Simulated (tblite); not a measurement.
SiNH5: geometry relaxation (part 1 of 2)

SiNH5, SMILES N[SiH3], computed with GFN2-xTB geometry optimisation, gas phase (tblite 0.8.0).

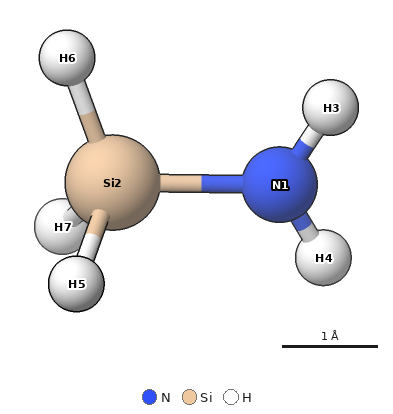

Figure 1. The input geometry (ball-and-stick view, seen at a tilt; atoms are numbered from 1 in the order of the input). Bond lengths as drawn: H–N 0.99 to 1.02 Å, H–Si 1.45 to 1.51 Å and N–Si 1.76 Å.

Input:
```
{"job": {"kind": "relax", "xc": "GFN2-xTB", "basis": "xTB"}, "charge": 0, "multiplicity": 1}
N      1.053700    -0.132200     0.016900
Si    -0.685400     0.133900    -0.028400
H      1.691600     0.656800    -0.015600
H      1.412100    -1.053800    -0.013400
H     -1.225400    -0.365500     1.293800
H     -0.988300     1.530000    -0.258300
H     -1.251700    -0.759400    -1.049200
```

The first line tells a small driver script what to run in tblite; the rest is the geometry in Å.

Hardware: 1 CPU thread, shared host.

Launch command:
```bash
OMP_NUM_THREADS=1 python <driver script> task.json out
```

Log:
```
step      E/eV     max force
  0    -196.09479    2.171
  1    -196.15888    0.945
  2    -196.17802    0.483
  3    -196.18813    0.295
  4    -196.19137    0.200
  5    -196.19473    0.147
  6    -196.19585    0.138
  7    -196.19911    0.141
  8    -196.20013    0.114
  9    -196.20112    0.096
 10    -196.20221    0.120
 11    -196.20388    0.169
 12    -196.20559    0.166
 13    -196.20699    0.108
 14    -196.20835    0.139
 15    -196.21048    0.193
 16    -196.21336    0.230
 17    -196.21634    0.206
 18    -196.21885    0.193
 19    -196.22071    0.195
 20    -196.22298    0.220
 21    -196.22632    0.230
 22    -196.23112    0.113
 23    -196.23176    0.081
 24    -196.23214    0.058
 25    -196.23257    0.068
 26    -196.23356    0.093
 27    -196.23463    0.100
 28    -196.23532    0.088
 29    -196.23558    0.044
 30    -196.23572    0.043
 31    -196.23589    0.064
 32    -196.23626    0.104
 33    -196.23729    0.186
 34    -196.23842    0.229
 35    -196.24013    0.219
 36    -196.24185    0.119
 37    -196.24264    0.055
 38    -196.24289    0.055
 39    -196.24303    0.055
 40    -196.24324    0.049
 41    -196.24343    0.071
 42    -196.24373    0.064
 43    -196.24390    0.071
 44    -196.24406    0.032
 45    -196.24412    0.017
 46    -196.24414    0.016
 47    -196.24416    0.014
 48    -196.24419    0.016
 49    -196.24422    0.025
 50    -196.24424    0.020
 51    -196.24425    0.009
```

Trajectory as extended XYZ (Å, eV, eV/Å), 52 frames, from step=0 to step=51:
```
7
Properties=species:S:1:pos:R:3:forces:R:3 step=0 energy=-196.09479
N     1.0537   -0.1322    0.0169   -1.6110   1.4540  -0.0730
Si   -0.6854    0.1339   -0.0284    0.9170  -1.0740   0.7160
H     1.6916    0.6568   -0.0156   -0.0730  -0.7870  -0.0050
H     1.4121   -1.0538   -0.0134    0.5470  -0.2640  -0.0400
H    -1.2254   -0.3655    1.2938    0.1380   0.3460  -0.5250
H    -0.9883    1.5300   -0.2583    0.0790   0.1830  -0.0300
H    -1.2517   -0.7594   -1.0492    0.0020   0.1420  -0.0440
7
Properties=species:S:1:pos:R:3:forces:R:3 step=1 energy=-196.15888
N     1.0307   -0.1114    0.0159   -0.1340  -0.4530  -0.0850
Si   -0.6723    0.1186   -0.0182   -0.1180  -0.3580   0.3640
H     1.6906    0.6456   -0.0157    0.0730  -0.3180  -0.0120
H     1.4199   -1.0575   -0.0139   -0.0700   0.9420   0.0170
H    -1.2234   -0.3606    1.2863    0.0750   0.2360  -0.3110
H    -0.9871    1.5326   -0.2587    0.1490  -0.1720   0.0400
H    -1.2516   -0.7574   -1.0498    0.0270   0.1230  -0.0130
7
Properties=species:S:1:pos:R:3:forces:R:3 step=2 energy=-196.17802
N     1.0238   -0.1137    0.0144    0.1150  -0.0810  -0.0670
Si   -0.6713    0.1100   -0.0106   -0.3130  -0.0800   0.1090
H     1.6914    0.6385   -0.0159   -0.0210  -0.2870  -0.0050
H     1.4205   -1.0444   -0.0138    0.0400   0.4810   0.0090
H    -1.2219   -0.3560    1.2801   -0.0060   0.1450  -0.1010
H    -0.9847    1.5306   -0.2582    0.1670  -0.2740   0.0660
H    -1.2512   -0.7552   -1.0501    0.0180   0.0960  -0.0120
7
Properties=species:S:1:pos:R:3:forces:R:3 step=3 energy=-196.18813
N     1.0205   -0.1128    0.0120   -0.1770   0.0590  -0.0420
Si   -0.6766    0.1026   -0.0037   -0.1310   0.0850  -0.1310
H     1.6910    0.6271   -0.0161    0.1220   0.0360  -0.0090
H     1.4231   -1.0288   -0.0136    0.1620  -0.0140   0.0020
H    -1.2212   -0.3501    1.2743   -0.1090   0.0370   0.1480
H    -0.9795    1.5235   -0.2565    0.1450  -0.2470   0.0690
H    -1.2506   -0.7517   -1.0506   -0.0110   0.0450  -0.0360
7
Properties=species:S:1:pos:R:3:forces:R:3 step=4 energy=-196.19137
N     1.0166   -0.1122    0.0108   -0.0290   0.1080  -0.0470
Si   -0.6796    0.1018   -0.0038   -0.1030   0.0350  -0.1060
H     1.6929    0.6249   -0.0163    0.0370   0.0190  -0.0040
H     1.4261   -1.0247   -0.0136    0.1280  -0.0580   0.0040
H    -1.2226   -0.3480    1.2750   -0.1180   0.0250   0.1590
H    -0.9760    1.5181   -0.2550    0.1160  -0.1490   0.0510
H    -1.2507   -0.7501   -1.0513   -0.0300   0.0200  -0.0560
7
Properties=species:S:1:pos:R:3:forces:R:3 step=5 energy=-196.19473
N     1.0123   -0.1094    0.0079    0.0650   0.0090  -0.0550
Si   -0.6857    0.1005   -0.0055    0.0270  -0.1090   0.0180
H     1.6955    0.6220   -0.0166   -0.0220   0.0670   0.0000
H     1.4324   -1.0196   -0.0133    0.0340  -0.0200   0.0100
H    -1.2273   -0.3444    1.2791   -0.1030   0.0270   0.1020
H    -0.9689    1.5085   -0.2521    0.0590   0.0500   0.0120
H    -1.2516   -0.7477   -1.0538   -0.0600  -0.0230  -0.0870
7
Properties=species:S:1:pos:R:3:forces:R:3 step=6 energy=-196.19585
N     1.0119   -0.1087    0.0063    0.0800  -0.0100  -0.0580
Si   -0.6871    0.0985   -0.0057    0.0470  -0.1190   0.0530
H     1.6961    0.6224   -0.0167   -0.0450   0.0640   0.0030
H     1.4346   -1.0183   -0.0131    0.0160  -0.0070   0.0120
H    -1.2301   -0.3430    1.2819   -0.0860   0.0310   0.0630
H    -0.9660    1.5065   -0.2511    0.0490   0.0700   0.0070
H    -1.2528   -0.7474   -1.0558   -0.0590  -0.0270  -0.0800
7
Properties=species:S:1:pos:R:3:forces:R:3 step=7 energy=-196.19911
N     1.0125   -0.1070   -0.0015    0.0650  -0.0660  -0.0640
Si   -0.6902    0.0881   -0.0044    0.0760  -0.0630   0.1010
H     1.6966    0.6257   -0.0169   -0.1000   0.0570   0.0130
H     1.4432   -1.0141   -0.0119   -0.0140   0.0120   0.0170
H    -1.2427   -0.3369    1.2928   -0.0240   0.0310  -0.0640
H    -0.9541    1.5012   -0.2472    0.0300   0.0460   0.0080
H    -1.2586   -0.7471   -1.0651   -0.0330  -0.0180  -0.0110
7
Properties=species:S:1:pos:R:3:forces:R:3 step=8 energy=-196.20013
N     1.0138   -0.1073   -0.0054    0.0280  -0.0580  -0.0640
Si   -0.6899    0.0833   -0.0025    0.0550  -0.0100   0.0630
H     1.6951    0.6283   -0.0168   -0.1030   0.0470   0.0170
H     1.4462   -1.0131   -0.0112    0.0020  -0.0040   0.0190
H    -1.2478   -0.3343    1.2961   -0.0050   0.0230  -0.0870
H    -0.9493    1.5002   -0.2456    0.0320   0.0000   0.0150
H    -1.2614   -0.7474   -1.0688   -0.0100   0.0010   0.0360
7
Properties=species:S:1:pos:R:3:forces:R:3 step=9 energy=-196.20112
N     1.0154   -0.1084   -0.0102   -0.0160  -0.0350  -0.0640
Si   -0.6884    0.0792    0.0001    0.0170   0.0390  -0.0060
H     1.6916    0.6318   -0.0162   -0.0870   0.0330   0.0230
H     1.4490   -1.0128   -0.0101    0.0310  -0.0240   0.0210
H    -1.2526   -0.3316    1.2974    0.0040   0.0090  -0.0790
H    -0.9443    1.4993   -0.2439    0.0360  -0.0440   0.0230
H    -1.2641   -0.7476   -1.0712    0.0150   0.0220   0.0820
7
Properties=species:S:1:pos:R:3:forces:R:3 step=10 energy=-196.20221
N     1.0168   -0.1104   -0.0165   -0.0460  -0.0120  -0.0670
Si   -0.6864    0.0756    0.0026   -0.0230   0.0690  -0.0730
H     1.6861    0.6360   -0.0152   -0.0620   0.0120   0.0300
H     1.4526   -1.0130   -0.0086    0.0560  -0.0330   0.0240
H    -1.2574   -0.3287    1.2970    0.0060  -0.0080  -0.0510
H    -0.9386    1.4977   -0.2417    0.0370  -0.0600   0.0260
H    -1.2665   -0.7474   -1.0718    0.0320   0.0330   0.1110
7
Properties=species:S:1:pos:R:3:forces:R:3 step=11 energy=-196.20388
N     1.0183   -0.1140   -0.0283   -0.0620   0.0120  -0.0770
Si   -0.6838    0.0711    0.0055   -0.0620   0.0810  -0.1350
H     1.6758    0.6427   -0.0128   -0.0270  -0.0260   0.0430
H     1.4594   -1.0135   -0.0056    0.0750  -0.0220   0.0300
H    -1.2648   -0.3241    1.2951    0.0070  -0.0310  -0.0020
H    -0.9285    1.4939   -0.2376    0.0300  -0.0400   0.0210
H    -1.2696   -0.7464   -1.0705    0.0400   0.0280   0.1200
7
Properties=species:S:1:pos:R:3:forces:R:3 step=12 energy=-196.20559
N     1.0188   -0.1182   -0.0430   -0.0470   0.0180  -0.0900
Si   -0.6820    0.0673    0.0067   -0.0730   0.0640  -0.1350
H     1.6635    0.6493   -0.0093    0.0050  -0.0650   0.0570
H     1.4681   -1.0136   -0.0016    0.0660   0.0140   0.0370
H    -1.2727   -0.3195    1.2923    0.0100  -0.0500   0.0390
H    -0.9167    1.4892   -0.2326    0.0130   0.0230   0.0070
H    -1.2725   -0.7448   -1.0667    0.0250  -0.0040   0.0860
7
Properties=species:S:1:pos:R:3:forces:R:3 step=13 energy=-196.20699
N     1.0184   -0.1216   -0.0568   -0.0190   0.0070  -0.1020
Si   -0.6817    0.0654    0.0058   -0.0510   0.0330  -0.0700
H     1.6534    0.6530   -0.0052    0.0300  -0.0770   0.0690
H     1.4762   -1.0128    0.0024    0.0340   0.0480   0.0400
H    -1.2784   -0.3165    1.2899    0.0180  -0.0540   0.0530
H    -0.9071    1.4859   -0.2286   -0.0040   0.0920  -0.0110
H    -1.2742   -0.7436   -1.0617   -0.0070  -0.0500   0.0210
7
Properties=species:S:1:pos:R:3:forces:R:3 step=14 energy=-196.20835
N     1.0173   -0.1243   -0.0694    0.0090  -0.0050  -0.1120
Si   -0.6824    0.0654    0.0037   -0.0180   0.0070   0.0180
H     1.6462    0.6540   -0.0005    0.0450  -0.0670   0.0770
H     1.4828   -1.0112    0.0064   -0.0070   0.0660   0.0410
H    -1.2818   -0.3156    1.2883    0.0290  -0.0450   0.0450
H    -0.9001    1.4853   -0.2258   -0.0180   0.1360  -0.0230
H    -1.2753   -0.7436   -1.0568   -0.0410  -0.0920  -0.0460
7
Properties=species:S:1:pos:R:3:forces:R:3 step=15 energy=-196.21048
N     1.0155   -0.1279   -0.0891    0.0650  -0.0100  -0.1160
Si   -0.6840    0.0666    0.0003    0.0250  -0.0220   0.1290
H     1.6375    0.6535    0.0080    0.0470  -0.0510   0.0840
H     1.4916   -1.0081    0.0128   -0.0770   0.0820   0.0370
H    -1.2849   -0.3161    1.2868    0.0490  -0.0220   0.0180
H    -0.8918    1.4877   -0.2227   -0.0300   0.1510  -0.0330
H    -1.2773   -0.7459   -1.0503   -0.0790  -0.1290  -0.1200
7
Properties=species:S:1:pos:R:3:forces:R:3 step=16 energy=-196.21336
N     1.0138   -0.1316   -0.1140    0.1210   0.0030  -0.1010
Si   -0.6862    0.0702   -0.0037    0.0720  -0.0520   0.2030
H     1.6296    0.6502    0.0204    0.0340  -0.0220   0.0820
H     1.4996   -1.0036    0.0213   -0.1640   0.0790   0.0250
H    -1.2853   -0.3190    1.2855    0.0710   0.0160  -0.0150
H    -0.8848    1.4953   -0.2205   -0.0360   0.1060  -0.0330
H    -1.2801   -0.7516   -1.0431   -0.0980  -0.1300  -0.1620
7
Properties=species:S:1:pos:R:3:forces:R:3 step=17 energy=-196.21634
N     1.0136   -0.1322   -0.1291    0.0700   0.0370  -0.0970
Si   -0.6877    0.0759   -0.0061    0.0890  -0.0760   0.1690
H     1.6294    0.6439    0.0308    0.0430   0.0500   0.0820
H     1.4989   -1.0001    0.0268   -0.1820   0.0050   0.0200
H    -1.2794   -0.3245    1.2850    0.0770   0.0520  -0.0330
H    -0.8863    1.5060   -0.2219   -0.0250   0.0010  -0.0180
H    -1.2817   -0.7592   -1.0397   -0.0720  -0.0680  -0.1230
7
Properties=species:S:1:pos:R:3:forces:R:3 step=18 energy=-196.21885
N     1.0148   -0.1321   -0.1447    0.0940   0.0780  -0.0590
Si   -0.6868    0.0768   -0.0051    0.0470  -0.0620   0.0430
H     1.6283    0.6424    0.0403    0.0040   0.0200   0.0650
H     1.4973   -0.9982    0.0320   -0.1930  -0.0030   0.0090
H    -1.2766   -0.3264    1.2855    0.0800   0.0610  -0.0240
H    -0.8851    1.5127   -0.2221   -0.0160  -0.1080   0.0000
H    -1.2853   -0.7655   -1.0399   -0.0170   0.0140  -0.0330
7
Properties=species:S:1:pos:R:3:forces:R:3 step=19 energy=-196.22071
N     1.0175   -0.1272   -0.1425   -0.0980   0.0810  -0.1090
Si   -0.6851    0.0788   -0.0034    0.0130  -0.0290  -0.1130
H     1.6367    0.6386    0.0441    0.0680   0.1110   0.0900
H     1.4838   -0.9986    0.0316   -0.0830  -0.1160   0.0320
H    -1.2664   -0.3293    1.2858    0.0530   0.0540   0.0150
H    -0.8945    1.5173   -0.2262    0.0050  -0.1940   0.0200
H    -1.2854   -0.7697   -1.0435    0.0430   0.0930   0.0660
7
Properties=species:S:1:pos:R:3:forces:R:3 step=20 energy=-196.22298
N     1.0196   -0.1262   -0.1631    0.0220   0.0910  -0.0240
Si   -0.6828    0.0758   -0.0023   -0.0250   0.0050  -0.2160
H     1.6327    0.6413    0.0554   -0.0120  -0.0060   0.0540
H     1.4809   -0.9976    0.0377   -0.1090  -0.0330   0.0010
H    -1.2652   -0.3270    1.2855    0.0530   0.0380   0.0500
H    -0.8891    1.5165   -0.2243   -0.0030  -0.2190   0.0230
H    -1.2895   -0.7730   -1.0431    0.0730   0.1240   0.1110
7
Properties=species:S:1:pos:R:3:forces:R:3 step=21 energy=-196.22632
N     1.0219   -0.1221   -0.1748    0.0610   0.0670   0.0170
Si   -0.6804    0.0745   -0.0040   -0.0430   0.0210  -0.2250
H     1.6339    0.6421    0.0649   -0.0450  -0.0620   0.0360
H     1.4700   -0.9981    0.0412   -0.0800   0.0100  -0.0170
H    -1.2582   -0.3253    1.2851    0.0460   0.0240   0.0740
H    -0.8903    1.5122   -0.2245   -0.0130  -0.1700   0.0140
H    -1.2902   -0.7736   -1.0420    0.0750   0.1100   0.1020
7
Properties=species:S:1:pos:R:3:forces:R:3 step=22 energy=-196.23112
N     1.0254   -0.1111   -0.1874    0.0640  -0.0200   0.0300
Si   -0.6769    0.0761   -0.0123   -0.0400   0.0140  -0.0860
H     1.6432    0.6391    0.0823   -0.0680  -0.0850   0.0290
H     1.4405   -0.9999    0.0449    0.0150   0.0470  -0.0390
H    -1.2365   -0.3244    1.2849    0.0290   0.0160   0.0720
H    -0.9019    1.5027   -0.2280   -0.0350  -0.0020  -0.0180
H    -1.2871   -0.7728   -1.0385    0.0360   0.0300   0.0120
7
Properties=species:S:1:pos:R:3:forces:R:3 step=23 energy=-196.23176
N     1.0254   -0.1096   -0.1889    0.0280  -0.0160   0.0140
Si   -0.6776    0.0790   -0.0156   -0.0120  -0.0030  -0.0160
H     1.6456    0.6355    0.0865   -0.0570  -0.0460   0.0340
H     1.4353   -0.9994    0.0452    0.0290   0.0080  -0.0360
H    -1.2301   -0.3261    1.2853    0.0290   0.0310   0.0460
H    -0.9066    1.5040   -0.2299   -0.0340   0.0120  -0.0210
H    -1.2854   -0.7736   -1.0368    0.0180   0.0130  -0.0210
7
Properties=species:S:1:pos:R:3:forces:R:3 step=24 energy=-196.23214
N     1.0255   -0.1089   -0.1903   -0.0100  -0.0190  -0.0010
Si   -0.6781    0.0811   -0.0178    0.0070  -0.0090   0.0270
H     1.6465    0.6322    0.0904   -0.0380  -0.0040   0.0410
H     1.4325   -0.9990    0.0451    0.0340  -0.0230  -0.0340
H    -1.2249   -0.3269    1.2863    0.0290   0.0440   0.0240
H    -0.9107    1.5057   -0.2317   -0.0300   0.0050  -0.0210
H    -1.2841   -0.7743   -1.0361    0.0070   0.0050  -0.0370
7
Properties=species:S:1:pos:R:3:forces:R:3 step=25 energy=-196.23257
N     1.0257   -0.1088   -0.1922   -0.0400  -0.0200  -0.0100
Si   -0.6784    0.0823   -0.0195    0.0180  -0.0100   0.0560
H     1.6459    0.6295    0.0952   -0.0190   0.0280   0.0460
H     1.4305   -0.9991    0.0442    0.0380  -0.0450  -0.0330
H    -1.2198   -0.3262    1.2879    0.0280   0.0500   0.0050
H    -0.9145    1.5067   -0.2336   -0.0240  -0.0020  -0.0200
H    -1.2828   -0.7746   -1.0362    0.0000  -0.0010  -0.0440
7
Properties=species:S:1:pos:R:3:forces:R:3 step=26 energy=-196.23356
N     1.0262   -0.1094   -0.1964   -0.0810  -0.0130  -0.0210
Si   -0.6783    0.0837   -0.0219    0.0270  -0.0060   0.0890
H     1.6423    0.6246    0.1068    0.0170   0.0690   0.0520
H     1.4280   -1.0004    0.0408    0.0410  -0.0740  -0.0330
H    -1.2089   -0.3218    1.2926    0.0200   0.0520  -0.0260
H    -0.9227    1.5071   -0.2379   -0.0110  -0.0150  -0.0170
H    -1.2799   -0.7741   -1.0381   -0.0130  -0.0140  -0.0440
7
Properties=species:S:1:pos:R:3:forces:R:3 step=27 energy=-196.23463
N     1.0265   -0.1109   -0.2003   -0.0860   0.0040  -0.0180
Si   -0.6779    0.0834   -0.0228    0.0190   0.0000   0.0850
H     1.6362    0.6209    0.1201    0.0420   0.0760   0.0490
H     1.4277   -1.0028    0.0350    0.0360  -0.0760  -0.0350
H    -1.1979   -0.3138    1.2987    0.0050   0.0400  -0.0430
H    -0.9309    1.5054   -0.2426    0.0040  -0.0210  -0.0130
H    -1.2770   -0.7723   -1.0422   -0.0210  -0.0230  -0.0250
```

Time and hardware: the GFN2-xTB geometry optimisation behind this (7 atoms in its input) needed 0.09 s of wall time on one thread of Arm Neoverse V2. The machine was shared with other jobs, which can slow a run.
